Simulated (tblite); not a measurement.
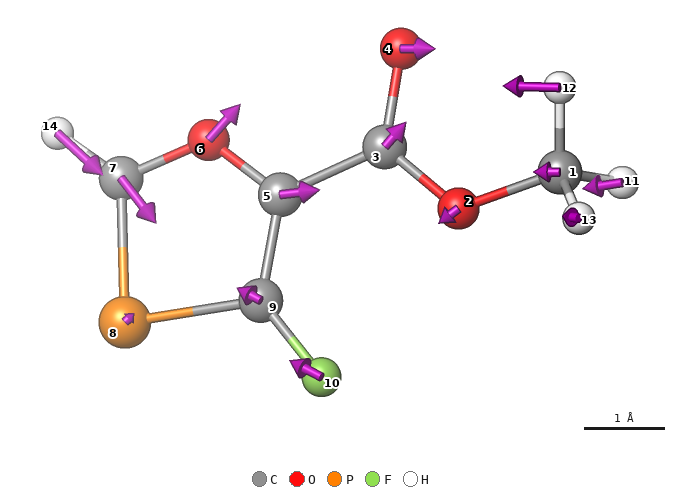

This is a relaxation of C$_{5}$H$_{4}$FO$_{3}$P. The starting structure is drawn; purple arrows show the displacements, magnified 5 times. The two geometries are superimposed by the best rigid fit.

A ball-and-stick model, seen at a tilt.

These are results of tblite, GFN2-xTB geometry optimisation, gas phase, not measurements. 

Question: Describe the change and its energy.

Answer: Over 25 geometry steps the energy falls by 1.285 eV. H14 moves most after the best rigid fit: 0.18 Å. Largest moves by element: H 0.18 Å, C 0.16 Å, O 0.12 Å, F 0.10 Å, P 0.03 Å. Some distances before and after: C7–P8 1.865 → 1.716 Å, P8–C9 1.860 → 1.770 Å, O6–C7 1.255 → 1.327 Å, C5–O6 1.269 → 1.338 Å. Bond angles that change, for instance: O6–C7–P8 106.0° → 117.1°, C5–O6–C7 123.2° → 112.1°, C3–C5–C9 119.9° → 130.1°.
